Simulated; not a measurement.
# What a change does: single-point calculation on C$_{13}$H$_{12}$Co$_{2}$O$_{6}$

System: C$_{13}$H$_{12}$Co$_{2}$O$_{6}$.
Method of run 1: RKS B3LYP-D4/def2-TZVP.

The geometry comes from this level: r2SCAN-D4/def2-SVP. Text and figures count atoms from 1; the logs count them from 0 in places.

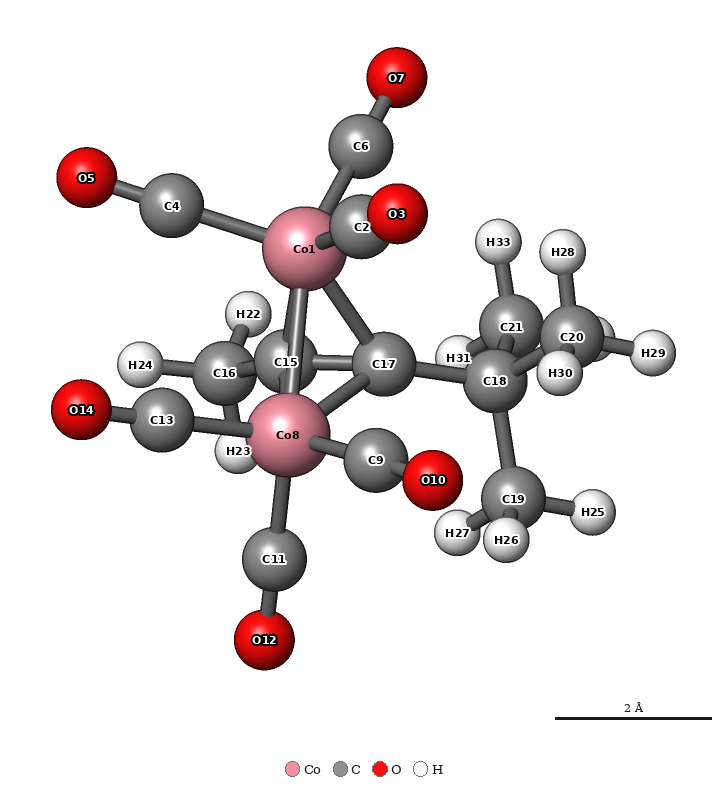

The structure as given in the input (ball-and-stick view, seen at a tilt; atoms are numbered from 1 in the order of the input). Sticks mark near contacts.

## Input file, run 1
```yaml
crystal:
  periodic: [false, false, false]
  atoms:
    - {symbol: Co, position_ang: [-0.085820, -0.047798, 1.868949]}
    - {symbol: C, position_ang: [-0.945876, 1.448297, 2.330261]}
    - {symbol: O, position_ang: [-1.484329, 2.421134, 2.620915]}
    - {symbol: C, position_ang: [1.015638, -0.491442, 3.217443]}
    - {symbol: O, position_ang: [1.719492, -0.826706, 4.060497]}
    - {symbol: C, position_ang: [-1.360015, -1.229388, 2.109347]}
    - {symbol: O, position_ang: [-2.199835, -1.994355, 2.295843]}
    - {symbol: Co, position_ang: [1.396641, 1.169505, 0.365828]}
    - {symbol: C, position_ang: [0.559808, 2.729923, 0.060613]}
    - {symbol: O, position_ang: [0.047208, 3.728795, -0.183420]}
    - {symbol: C, position_ang: [2.473122, 1.063212, -1.017108]}
    - {symbol: O, position_ang: [3.186420, 0.968353, -1.914702]}
    - {symbol: C, position_ang: [2.585196, 1.488304, 1.660056]}
    - {symbol: O, position_ang: [3.339013, 1.699900, 2.501241]}
    - {symbol: C, position_ang: [0.997692, -0.754912, 0.401688]}
    - {symbol: C, position_ang: [1.812017, -1.978692, 0.214571]}
    - {symbol: C, position_ang: [-0.055470, -0.071120, -0.098355]}
    - {symbol: C, position_ang: [-1.092691, -0.142448, -1.189121]}
    - {symbol: C, position_ang: [-0.435367, 0.285042, -2.514352]}
    - {symbol: C, position_ang: [-2.282624, 0.773969, -0.885101]}
    - {symbol: C, position_ang: [-1.571133, -1.600442, -1.317158]}
    - {symbol: H, position_ang: [1.180682, -2.876385, 0.328635]}
    - {symbol: H, position_ang: [2.250018, -2.003587, -0.798153]}
    - {symbol: H, position_ang: [2.633319, -2.045716, 0.943620]}
    - {symbol: H, position_ang: [-1.152527, 0.165772, -3.342556]}
    - {symbol: H, position_ang: [-0.122070, 1.339525, -2.479183]}
    - {symbol: H, position_ang: [0.451018, -0.329724, -2.738491]}
    - {symbol: H, position_ang: [-2.797854, 0.457146, 0.035201]}
    - {symbol: H, position_ang: [-3.009739, 0.745675, -1.712417]}
    - {symbol: H, position_ang: [-1.958711, 1.817659, -0.752094]}
    - {symbol: H, position_ang: [-0.733715, -2.272703, -1.562388]}
    - {symbol: H, position_ang: [-2.319178, -1.681213, -2.122427]}
    - {symbol: H, position_ang: [-2.040331, -1.955573, -0.387698]}
basis:
  gaussian: {orbitals: def2-TZVP, fitting: {mean_field: def2-universal-jkfit}, initial_orbitals: start.molden}
hamiltonian: {xc: {name: B3LYP}, dispersion: d4}
scf: {omitted_lower_state_checks: [starts]}
output: {orbitals: {seedname: orbitals}}
```

Launched with:
```bash
dft run in.yaml --threads 2 --pin off --events-out ev --progress --plain --max-ram 32768MiB --backend cuda --devices 0, --max-vram 18GiB
```

Hardware: 2 CPU threads, shared host.

## Output (run 1)
```
Functional definition: B3LYP
  parameter a0 = 0.2
  parameter ax = 0.72
  parameter ac = 0.81
  exchange = (1 - a0 - ax)*slater_x + ax*b88_x + a0*exact_x
  correlation = (1 - ac)*vwn_rpa_c + ac*lyp_c
these checks for a lower state are left out or cut short: starts
2181 factors; integrals over basis functions are off by at most 8.7e-1 eV
mean field evaluation 1: about -101228.0282 eV, gradient 1.5e1 eV
mean field evaluation 2: about -101228.3195 eV, gradient 2.4e-1 eV
mean field evaluation 4: about -101228.3180 eV, gradient 5.9e-4 eV
mean field -101228.31802528 eV, -3720.0720724108 hartree, gradient 1.4e-5 eV, S^2 0.000000; 0 other end points of the search recorded, 0 dependent functions left out
reference -101228.31847759 eV, -3720.0720890326 hartree; 96, 96 occupied and 655, 655 virtual orbitals, 2181 factors
Total energy: -101230.61249411 eV, -3720.1563925849 hartree
Checks for a lower state left out: starts
```

The input of run 2 differs as follows (lines with − go, lines with + come):
```diff
-  gaussian: {orbitals: def2-TZVP, fitting: {mean_field: def2-universal-jkfit}, initial_orbitals: start.molden}
+  gaussian: {orbitals: 6-31G}
```

What does this change do to the results?

The total energies belong to different models, so their difference says nothing on which is more stable or more accurate. The HOMO goes from −6.55 to −6.47 eV. The basis functions go from 751 to 249.

## Output (run 2)
```
Functional definition: B3LYP
  parameter a0 = 0.2
  parameter ax = 0.72
  parameter ac = 0.81
  exchange = (1 - a0 - ax)*slater_x + ax*b88_x + a0*exact_x
  correlation = (1 - ac)*vwn_rpa_c + ac*lyp_c
these checks for a lower state are left out or cut short: starts
3033 factors; integrals over basis functions are off by at most 1.9e-4 eV
mean field evaluation 1: about -101175.5146 eV, gradient 1.0e2 eV
mean field evaluation 2: about -100823.7213 eV, gradient 5.3e2 eV
mean field evaluation 4: about -101192.4988 eV, gradient 6.2e1 eV
mean field evaluation 8: about -101197.2571 eV, gradient 8.7e0 eV
mean field evaluation 16: about -101198.2040 eV, gradient 6.6e-2 eV
mean field -101198.20404817 eV, -3718.9654041640 hartree, gradient 4.3e-5 eV, S^2 0.000000; 0 other end points of the search recorded, 0 dependent functions left out
reference -101198.20447171 eV, -3718.9654197288 hartree; 96, 96 occupied and 157, 157 virtual orbitals, 3033 factors
Total energy: -101200.49848824 eV, -3719.0497232811 hartree
Checks for a lower state left out: starts
```

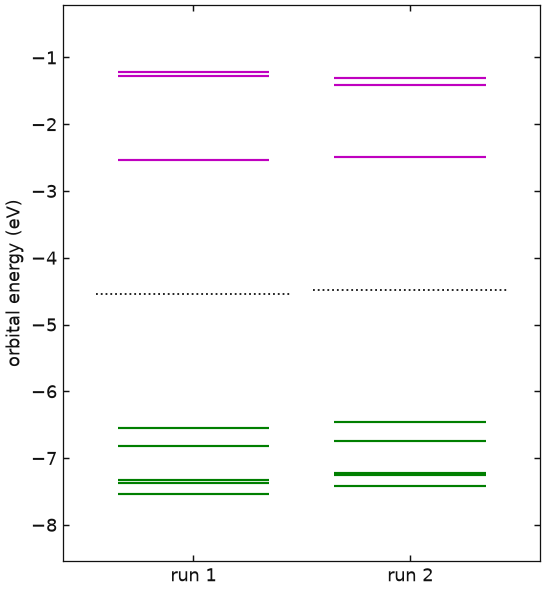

The five highest filled and three lowest empty orbital energies of the two runs; the dotted lines part filled from empty levels. The HOMO–LUMO gap is 4.02 eV in run 1 and 3.97 eV in run 2.

## The two runs side by side

```tsv
quantity	run 1	run 2
outcome	converged	converged
total energy (hartree)	−3720.156393	−3719.049723
HOMO (eV)	−6.55	−6.47
LUMO (eV)	−2.53	−2.49
basis functions	751	249
wall time (shared host)	17 s	13 s
```

Hardware for the timed runs behind this: one NVIDIA H100 GPU, with 2 threads of AMD EPYC 7R13. The machines and some GPUs were shared with other jobs. The program was a development build.
